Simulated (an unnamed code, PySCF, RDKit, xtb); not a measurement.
# CH9N4Nb: ranking a sample of isomers

Which of a sample of isomers of CH9N4Nb is the most stable in the gas at 298.15 K, and what are its properties? The sample is small against all isomers, and the most stable one of this formula need not be in it. One structure proposed beforehand is put among the starts (marked given), to see whether the search confirms or beats it.

Plan: many cheap relaxations first (GFN2-xTB), then density-functional screening, relaxation at PBE0-D4/def2-SVP, vibrations (at GFN2-xTB) and a final energy. The numbers are computed, not measured.

1 further run of the same task is left out (set aside as unsound or not needed).

## 1. Possible bonding patterns

Isomers were drawn by moving bonds and hydrogen atoms under normal valences; this is a sample, not all of them. O–O, O–halogen and N–halogen bonds and N–N–N chains are not drawn. That gives 1 candidate.

| label | SMILES | spin |
| --- | --- | --- |
| c912 | C[N]=[Nb]([NH2])([NH2])[NH2] | singlet |

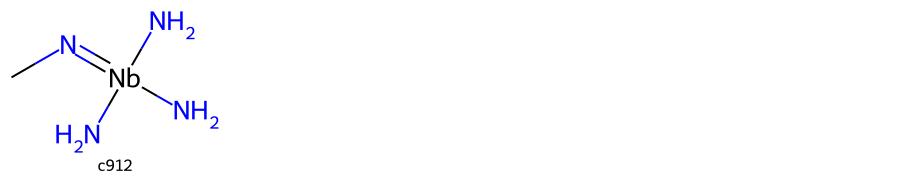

Structural formulas of the candidates.

Candidates are built by distance geometry, with a force field where one applies, in up to four conformers (letters a to d). 6 more come from a given structure, shaken or with two atoms exchanged.

## 2. Search with GFN2-xTB

All 9 starts are relaxed the same way. One of them, c317 (given structure shaken), in full:

The input, start.xyz:

```xyz
15
c317
C     -0.113535    -2.322119     1.679074
N      0.830225    -1.061939     0.076627
N     -0.131936    -0.358546    -2.744720
N      1.423809     1.778990    -0.049439
N     -1.792623     1.196121    -0.167317
Nb     0.570476     0.066902    -0.435039
H     -1.297446    -1.559957     1.237618
H      0.536609    -2.287077     2.772345
H     -0.243076    -2.739378     1.136163
H      0.583705    -0.893521    -2.497166
H     -0.065575    -0.587822    -2.595682
H      1.453461     2.643341     1.155551
H      1.598113     2.930571    -0.518776
H     -2.111402     0.684571     0.992370
H     -2.143179    -0.119898    -0.282943
```

Command:

```bash
xtb start.xyz --gfn 2 --opt
```

The program printed, cut to the lines that bear on the results:

```text
* xtb version 6.7.1
[...]
          :  # basis functions                  39          :
[...]
          :  # electrons                        38          :
[...]
          :  Hamiltonian                  GFN2-xTB          :
[...]
          :  net charge                          0          :
          :  unpaired electrons                  0          :
[...]
   *** convergence criteria satisfied after 64 iterations ***
[...]
   *** GEOMETRY OPTIMIZATION CONVERGED AFTER 65 ITERATIONS ***
[...]
   *** convergence criteria satisfied after 3 iterations ***
[...]
         ::                     SUMMARY                     ::
         :::::::::::::::::::::::::::::::::::::::::::::::::::::
         :: total energy             -20.226719070383 Eh    ::
         :: gradient norm              0.000656757513 Eh/a0 ::
         :: HOMO-LUMO gap              3.376941338839 eV    ::
         ::.................................................::
         :: SCC energy               -20.443897075763 Eh    ::
         :: -> isotropic ES            0.061080514207 Eh    ::
         :: -> anisotropic ES          0.009731313446 Eh    ::
         :: -> anisotropic XC          0.002194419526 Eh    ::
         :: -> dispersion             -0.009096378019 Eh    ::
         :: repulsion energy           0.217178005380 Eh    ::
         :: add. restraining           0.000000000000 Eh    ::
         :: total charge              -0.000000000000 e     ::
         :::::::::::::::::::::::::::::::::::::::::::::::::::::
[...]
        19        2.0000           -0.3514273              -9.5628 (HOMO)
        20                         -0.2273270              -6.1859 (LUMO)
[...]
     #   Z          covCN         q      C6AA      α(0)
     1   6          3.723    -0.025    21.130     6.564
     2   7          1.693    -0.220    26.508     7.609
     3   7          2.501    -0.388    30.079     8.145
     4   7          2.501    -0.388    30.094     8.147
     5   7          2.501    -0.388    30.088     8.146
     6  41          3.206     0.279   337.721    38.076
     7   1          0.923     0.070     2.086     2.258
     8   1          0.923     0.070     2.086     2.259
     9   1          0.923     0.070     2.085     2.258
    10   1          0.868     0.147     1.421     1.867
    11   1          0.862     0.160     1.334     1.809
    12   1          0.862     0.160     1.337     1.811
    13   1          0.868     0.146     1.424     1.869
    14   1          0.862     0.160     1.334     1.809
[...]
     #   Z sym  total        # sym  WBO       # sym  WBO       # sym  WBO
 ---------------------------------------------------------------------------
     1   6      3.987 --     2      1.048     8      0.945     9      0.945
                             7      0.945
     2   7      3.536 --     6      2.335     1      1.048
     3   7      3.227 --     6      1.165    11      0.925    10      0.920
     4   7      3.226 --     6      1.163    12      0.925    13      0.921
     5   7      3.227 --     6      1.164    14      0.925    15      0.920
     6  41      6.370 --     2      2.335     3      1.165     5      1.164
                             4      1.163
     7   1      0.995 --     1      0.945
     8   1      0.995 --     1      0.945
     9   1      0.995 --     1      0.945
    10   1      0.978 --     3      0.920
    11   1      0.974 --     3      0.925
[...]
molecular dipole:
                 x           y           z       tot (Debye)
 q only:        0.027      -0.367       0.300
   full:       -0.099       0.864      -0.776       2.963
molecular quadrupole (traceless):
[...]
          | TOTAL ENERGY              -20.226719070383 Eh   |
          | GRADIENT NORM               0.000656757513 Eh/α |
          | HOMO-LUMO GAP               3.376941338839 eV   |
           -------------------------------------------------
[...]
```

## 3. The minima found

9 of the 9 relaxations converged; 5 ended on a minimum already found. 4 distinct structures remain:

```
label    start                       SMILES after     spin  energy (kcal/mol)           note
c912c    drawn       C[N]=[Nb]([NH2])([NH2])[NH2]  singlet                0.0               
 c709  altered  [CH3][Nb]([NH2])([NH2])[N][NH2] ‡  singlet               22.0               
 c369  altered   [CH2][Nb]([NH2])[N][NH2].[NH3] ‡  singlet               58.6  loosely bound
 c224  altered  [CH2][Nb]([NH2])([NH2])[N][NH3] ‡  singlet              104.6
```

‡ marks the bonded skeleton alone, with all bonds drawn single: no Lewis structure was assigned that passes a check against the bond lengths.

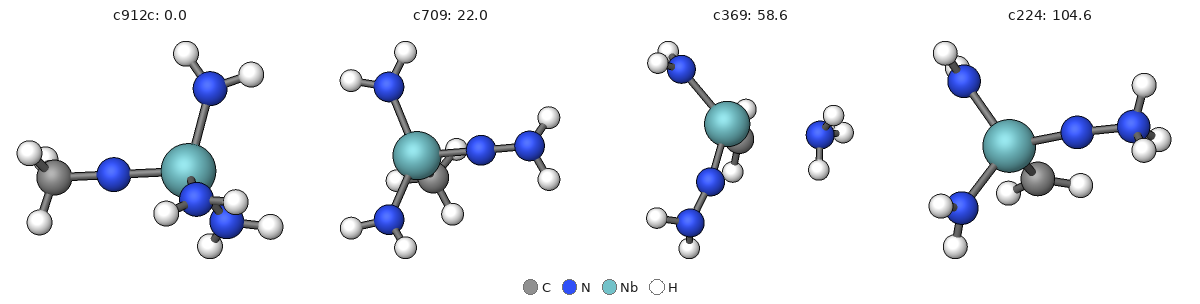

The 4 lowest minima that did not fall apart, with their GFN2-xTB energies in kcal/mol.

## 4. Single points on the low minima

A choice of the minima (the low ones first, few conformers of a pattern, up to a cap) and the lowest that fell apart get a single point at r2SCAN-D4/def2-SVP on the tight-binding geometry, and one at HF/STO-3G for comparison. The lowest singlets are also tried as triplets at the same geometry (label ending in t). The first, c912c:

The input, input.yaml:

```yaml
crystal:
  periodic: [false, false, false]
  atoms:
    - {symbol: C, position_ang: [1.108583, 0.530445, -3.117983]}
    - {symbol: N, position_ang: [1.263164, -0.143610, -1.884264]}
    - {symbol: N, position_ang: [3.258850, -1.815805, -0.397519]}
    - {symbol: "N", position_ang: [-0.010841, -2.323144, -0.266931]}
    - {symbol: "N", position_ang: [1.293270, 0.415976, 1.056850]}
    - {symbol: Nb, position_ang: [1.455895, -0.986140, -0.340076]}
    - {symbol: H, position_ang: [0.099712, 0.955162, -3.200489]}
    - {symbol: H, position_ang: [1.837183, 1.347506, -3.203337]}
    - {symbol: H, position_ang: [1.263520, -0.161322, -3.956535]}
    - {symbol: H, position_ang: [3.626524, -2.359894, 0.385074]}
    - {symbol: H, position_ang: [3.969786, -1.808648, -1.124837]}
    - {symbol: H, position_ang: [-0.754990, -2.527262, -0.929986]}
    - {symbol: H, position_ang: [-0.120456, -2.961008, 0.522510]}
    - {symbol: H, position_ang: [1.133897, 1.417141, 0.973253]}
    - {symbol: H, position_ang: [1.357180, 0.196925, 2.051777]}
basis:
  gaussian:
    orbitals: def2-SVP
hamiltonian:
  xc: {name: r2SCAN}
  dispersion: d4
scf:
  lower_state_search: "off"
output:
  orbitals: {seedname: orbitals}
```

Command:

```bash
dft run input.yaml --threads 2 --pin off --max-ram 6090MiB --events-out events.jsonl --progress --plain --runs-dir runs
```

The program printed, cut to the lines that bear on the results:

```text
Warning: RAYON_NUM_THREADS=2 ignored (pool sized by the plan → 2); use --threads N
Functional definition: r2SCAN
  name "r2SCAN"
[...]
1645 factors; their error is unknown
[...]
mean field -8689.10355147 eV, -319.3186658307 hartree, gradient 4.0e-6 eV, S^2 0.000000; 0 other end points of the search recorded, 0 dependent functions left out
reference -8689.10358226 eV, -319.3186669621 hartree; 28, 28 occupied and 118, 118 virtual orbitals, 1645 factors
Total energy: -8689.19605968 eV, -319.3220654445 hartree
Checks for a lower state left out: stability, starts, cluster_reference, orbital_swaps, neighbouring_geometries, increment
```

It took 6 s on 2 threads of Arm Neoverse V1, shared host; peak memory 0.19 GiB.

Relative energies in kcal/mol, each column from its lowest structure that stays in one piece:

| label | SMILES | spin | GFN2-xTB | HF/STO-3G | r2SCAN-D4/def2-SVP |
| --- | --- | --- | --- | --- | --- |
| c912c | C[N]=[Nb]([NH2])([NH2])[NH2] | singlet | 0.0 | 0.0 | 0.0 |
| c709 | [CH3][Nb]([NH2])([NH2])[N][NH2] ‡ | singlet | 22.0 | 46.0 | 46.2 |
| c369 | [CH2][Nb]([NH2])[N][NH2].[NH3] ‡ | singlet | 58.6 | 137.7 | 89.2 |
| c912ct | C[N]=[Nb]([NH2])([NH2])[NH2] | triplet | – | – | 103.4 |
| c224 | [CH2][Nb]([NH2])([NH2])[N][NH3] ‡ | singlet | 104.6 | 159.1 | 109.0 |
| c709t | [CH3][Nb]([NH2])([NH2])[N][NH2] ‡ | triplet | – | – | 126.4 |
| c369t | [CH2][Nb]([NH2])[N][NH2].[NH3] ‡ | triplet | – | – | 137.8 |

‡ marks the bonded skeleton alone, with all bonds drawn single: no Lewis structure was assigned that passes a check against the bond lengths.

## 5. Refinement at PBE0-D4/def2-SVP

3 candidates are relaxed at PBE0-D4/def2-SVP (chosen among the lowest in one piece). The first, c912c:

The input, input.yaml:

```yaml
crystal:
  periodic: [false, false, false]
  atoms:
    - symbol: C
      position_ang: [1.108583, 0.530445, -3.117983]
    - symbol: "N"
      position_ang: [1.263164, -0.143610, -1.884264]
    - symbol: "N"
      position_ang: [3.258850, -1.815805, -0.397519]
    - symbol: "N"
      position_ang: [-0.010841, -2.323144, -0.266931]
    - symbol: "N"
      position_ang: [1.293270, 0.415976, 1.056850]
    - symbol: Nb
      position_ang: [1.455895, -0.986140, -0.340076]
    - symbol: H
      position_ang: [0.099712, 0.955162, -3.200489]
    - symbol: H
      position_ang: [1.837183, 1.347506, -3.203337]
    - symbol: H
      position_ang: [1.263520, -0.161322, -3.956535]
    - symbol: H
      position_ang: [3.626524, -2.359894, 0.385074]
    - symbol: H
      position_ang: [3.969786, -1.808648, -1.124837]
    - symbol: H
      position_ang: [-0.754990, -2.527262, -0.929986]
    - symbol: H
      position_ang: [-0.120456, -2.961008, 0.522510]
    - symbol: H
      position_ang: [1.133897, 1.417141, 0.973253]
    - symbol: H
      position_ang: [1.357180, 0.196925, 2.051777]
basis:
  gaussian: {orbitals: def2-SVP}
scf: {lower_state_search: "off"}
relax: {f_tol: 0.006}
hamiltonian: {xc: pbe0, dispersion: d4}
```

Command:

```bash
dft run input.yaml --threads 2 --pin off --max-ram 6090MiB --events-out events.jsonl --progress --plain --runs-dir runs
```

The program printed, cut to the lines that bear on the results:

```text
Warning: RAYON_NUM_THREADS=2 ignored (pool sized by the plan → 2); use --threads N
[...]
Functional definition: PBE0
  name "PBE0"
[...]
1656 factors; integrals over basis functions are off by at most 4.9e-4 eV
[...]
mean field -8683.54127600 eV, -319.1142559773 hartree, gradient 7.0e-6 eV, S^2 0.000000; 0 other end points of the search recorded, 0 dependent functions left out
[...]
reference -8683.54134057 eV, -319.1142583503 hartree; 28, 28 occupied and 118, 118 virtual orbitals, 1656 factors
relax step   1: F+E_penalty+E_count = -8683.83511689 eV  Δ(F+E_penalty+E_count) = +0.000e0 eV  max|allowed force component| = 1.609e0 eV/Å  Δτ_max = 0.0000 Å  (18 SCF iters, accepted)
[...]
relax step  13: F+E_penalty+E_count = -8683.89955498 eV  Δ(F+E_penalty+E_count) = -8.774e-5 eV  max|allowed force component| = 3.042e-2 eV/Å  Δτ_max = 0.0412 Å  (22 SCF iters, accepted)
[...]
Atom 6 at     0.693266     1.545791    -2.983103 Å, force     0.001695    -0.003451    -0.001681 eV/Å
Atom 7 at     2.074371     0.639990    -3.648475 Å, force    -0.004121    -0.000015     0.000960 eV/Å
Atom 8 at     0.425017    -0.013866    -3.799300 Å, force     0.002533     0.002966     0.001675 eV/Å
Atom 9 at     3.806356    -1.936409     0.528660 Å, force    -0.000179     0.000116    -0.000265 eV/Å
Atom 10 at     3.901437    -1.898020    -1.120493 Å, force    -0.000086    -0.000050     0.000109 eV/Å
Atom 11 at    -0.778251    -2.464072    -0.846353 Å, force     0.000263     0.000041     0.000110 eV/Å
Atom 12 at     0.155104    -3.250063     0.267770 Å, force     0.000040     0.000297    -0.000206 eV/Å
Atom 13 at     1.246944     1.383308     0.995639 Å, force    -0.000008     0.000103     0.000042 eV/Å
Atom 14 at     0.879519     0.143643     2.024424 Å, force     0.000123    -0.000042    -0.000104 eV/Å
Dipole moment:     0.020920    -0.091733     0.168816 e Å
Checks for a lower state left out: stability, starts, cluster_reference, orbital_swaps, neighbouring_geometries, increment
```

Wall time 4.3 min (2 threads of Arm Neoverse V1, shared host); peak memory 0.37 GiB.

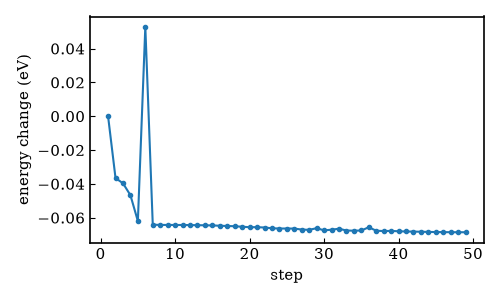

Energy along the run, all evaluated steps.

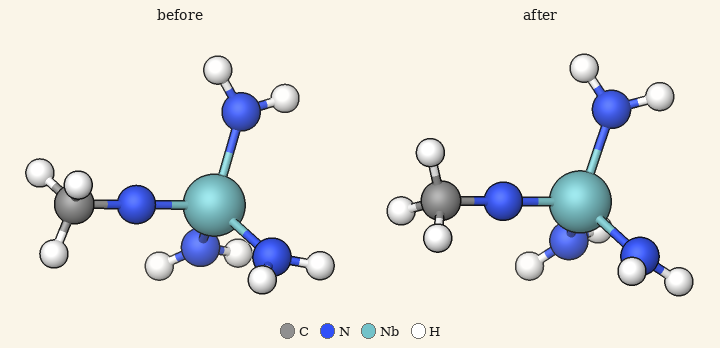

Before and after, at one scale.

After the run. Bond lengths: C1–N2 1.416 Å, N2–Nb6 1.752 Å, N3–Nb6 1.994 Å, N4–Nb6 1.994 Å, N5–Nb6 1.994 Å, C1–H7 1.106 Å, C1–H8 1.106 Å, C1–H9 1.106 Å, N3–H10 1.018 Å, N3–H11 1.016 Å, N4–H12 1.016 Å, N4–H13 1.018 Å, N5–H14 1.016 Å, N5–H15 1.018 Å. Some angles: C1–N2–Nb6 180.0°, N2–Nb6–N3 107.6°, N2–Nb6–N4 107.6°, N2–Nb6–N5 107.6°, N3–Nb6–N4 111.3°, N3–Nb6–N5 111.3°, N4–Nb6–N5 111.3°, N2–C1–H7 111.6°, N2–C1–H8 111.6°, N2–C1–H9 111.6°.

## 6. The relaxed candidates

```
label     spin  r2SCAN-D4/def2-SVP (kcal/mol)  PBE0-D4/def2-SVP, relaxed (kcal/mol)     time                                             note
c912c  singlet                            0.0                                   0.0  4.3 min                                                 
 c709  singlet                           46.2                                  42.1     55 s                                                 
 c369  singlet                           89.2                                  74.9  1.7 min  rearranged to [CH2][Nb]([NH2])([NH3])[N][NH2] ‡
```

‡ marks the bonded skeleton alone, with all bonds drawn single: no Lewis structure was assigned that passes a check against the bond lengths.

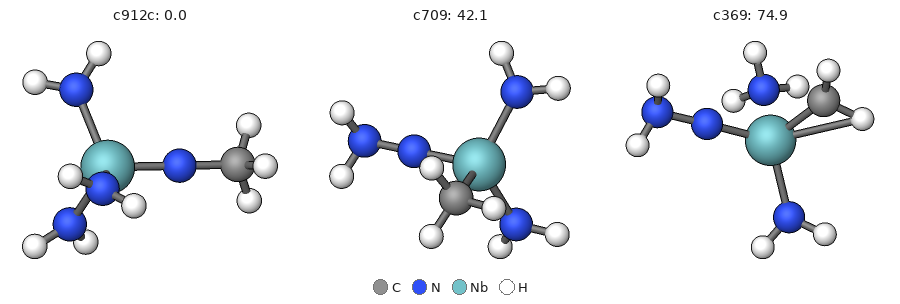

The relaxed structures, with energies at PBE0-D4/def2-SVP in kcal/mol.

## 7. Harmonic analysis of the finalists

The lowest few in one piece go on as finalists. In this search the thermal terms come from GFN2-xTB at its own nearest minimum. The first, c912c:

The input, start.xyz:

```xyz
15
c912c
C      1.108421     0.530562    -3.121903
N      1.262344    -0.142908    -1.885575
N      3.279571    -1.773904    -0.326935
N      0.045502    -2.385018    -0.257246
N      1.229140     0.372673     1.096386
Nb     1.452536    -0.975386    -0.355989
H      0.693266     1.545791    -2.983103
H      2.074371     0.639990    -3.648475
H      0.425017    -0.013866    -3.799300
H      3.806356    -1.936409     0.528660
H      3.901437    -1.898020    -1.120493
H     -0.778251    -2.464072    -0.846353
H      0.155104    -3.250063     0.267770
H      1.246944     1.383308     0.995639
H      0.879519     0.143643     2.024424
```

Command:

```bash
xtb start.xyz --gfn 2 --ohess tight
```

The program printed, cut to the lines that bear on the results:

```text
* xtb version 6.7.1
[...]
          :  # basis functions                  39          :
[...]
          :  # electrons                        38          :
[...]
          :  Hamiltonian                  GFN2-xTB          :
[...]
          :  net charge                          0          :
          :  unpaired electrons                  0          :
[...]
   *** convergence criteria satisfied after 35 iterations ***
[...]
   *** GEOMETRY OPTIMIZATION CONVERGED AFTER 18 ITERATIONS ***
[...]
   *** convergence criteria satisfied after 3 iterations ***
[...]
         ::                     SUMMARY                     ::
         :::::::::::::::::::::::::::::::::::::::::::::::::::::
         :: total energy             -20.226732900313 Eh    ::
         :: gradient norm              0.000293559939 Eh/a0 ::
         :: HOMO-LUMO gap              3.380671027106 eV    ::
         ::.................................................::
         :: SCC energy               -20.443946425473 Eh    ::
         :: -> isotropic ES            0.061075025948 Eh    ::
         :: -> anisotropic ES          0.009736405515 Eh    ::
         :: -> anisotropic XC          0.002203461737 Eh    ::
         :: -> dispersion             -0.009094247498 Eh    ::
         :: repulsion energy           0.217213525161 Eh    ::
         :: add. restraining           0.000000000000 Eh    ::
         :: total charge              -0.000000000000 e     ::
         :::::::::::::::::::::::::::::::::::::::::::::::::::::
[...]
        19        2.0000           -0.3514519              -9.5635 (HOMO)
        20                         -0.2272155              -6.1828 (LUMO)
[...]
molecular dipole:
                 x           y           z       tot (Debye)
 q only:       -0.051       0.224      -0.412
   full:        0.127      -0.556       1.022       2.975
molecular quadrupole (traceless):
[...]
          | TOTAL ENERGY              -20.226732900643 Eh   |
          | TOTAL ENTHALPY            -20.104774223564 Eh   |
          | TOTAL FREE ENERGY         -20.153837670300 Eh   |
          | GRADIENT NORM               0.000293594869 Eh/α |
[...]
```

## 8. Thermal terms of the finalists

As xtb prints them, at 298.15 K, with its own treatment of low modes:

| label | SMILES | spin | lowest mode (cm⁻¹) | zero-point (kcal/mol) | G − E (kcal/mol) |
| --- | --- | --- | --- | --- | --- |
| c912c | C[N]=[Nb]([NH2])([NH2])[NH2] | singlet | 17i | 68.4 | 45.7 |
| c709 | [CH3][Nb]([NH2])([NH2])[N][NH2] ‡ | singlet | 90 | 68.6 | 45.6 |
| c369 | [CH2][Nb]([NH2])([NH3])[N][NH2] ‡ | singlet | 16i | 68.7 | 44.7 |

‡ marks the bonded skeleton alone, with all bonds drawn single: no Lewis structure was assigned that passes a check against the bond lengths.

c912c, c369 keep an imaginary mode, a small one that points to a nearly free motion; the harmonic terms are rough for it.

## 9. The final energy

Single points at CCSD(T)/def2-SVP + MP2/def2-TZVPP - MP2/def2-SVP on the refined geometries decide the order.

c912c, CCSD(T)/def2-SVP:

The input, input.yaml:

```yaml
crystal:
  periodic: [false, false, false]
  atoms:
    - symbol: C
      position_ang: [1.108421, 0.530562, -3.121903]
    - symbol: "N"
      position_ang: [1.262344, -0.142908, -1.885575]
    - symbol: N
      position_ang: [3.279571, -1.773904, -0.326935]
    - symbol: "N"
      position_ang: [0.045502, -2.385018, -0.257246]
    - symbol: "N"
      position_ang: [1.229140, 0.372673, 1.096386]
    - symbol: Nb
      position_ang: [1.452536, -0.975386, -0.355989]
    - symbol: H
      position_ang: [0.693266, 1.545791, -2.983103]
    - symbol: H
      position_ang: [2.074371, 0.639990, -3.648475]
    - symbol: H
      position_ang: [0.425017, -0.013866, -3.799300]
    - symbol: H
      position_ang: [3.806356, -1.936409, 0.528660]
    - symbol: H
      position_ang: [3.901437, -1.898020, -1.120493]
    - symbol: H
      position_ang: [-0.778251, -2.464072, -0.846353]
    - symbol: H
      position_ang: [0.155104, -3.250063, 0.267770]
    - symbol: H
      position_ang: [1.246944, 1.383308, 0.995639]
    - symbol: H
      position_ang: [0.879519, 0.143643, 2.024424]
basis:
  gaussian: {orbitals: def2-SVP}
correlation: {method: ccsd_t, frozen_orbitals: {H: 0, "N": 1, C: 1, Nb: 0}}
```

Command:

```bash
dft run input.yaml --threads 2 --pin off --max-ram 6090MiB --events-out events.jsonl --progress --plain --runs-dir runs
```

The program printed, cut to the lines that bear on the results:

```text
Warning: RAYON_NUM_THREADS=2 ignored (pool sized by the plan → 2); use --threads N
Functional definition: HF
  name "HF"
[...]
1515 factors; integrals over basis functions are off by at most 1.3e-3 eV
[...]
mean field -8630.34419979 eV, -317.1592994850 hartree, gradient 1.1e-6 eV, S^2 0.000000; 0 other end points of the search recorded, 0 dependent functions left out
5 core orbitals not correlated: weight in the atoms' cores, before any rotation towards them, 1.000 or more for the frozen orbitals, at most 0.000 for the correlated occupied ones
reference -8630.34419979 eV, -317.1592994850 hartree; 23, 23 occupied and 118, 118 virtual orbitals, 1515 factors
second order -32.28024593 eV of doubles, -0.00000000 eV of singles
cycle   1  -31.19287954 eV  change     1.1e0 eV  update   2.3e-1
[...]
cycle  10  -32.70178357 eV  change    2.7e-5 eV  update   4.9e-5
perturbative correction -1.38797753 eV, -0.0510072333 hartree
Total energy: -8664.43396089 eV, -318.4120750983 hartree
```

Wall time 1.8 min (2 threads of Arm Neoverse V1, shared host); peak memory 1.5 GiB.

(Continued in part 2 of 2.)
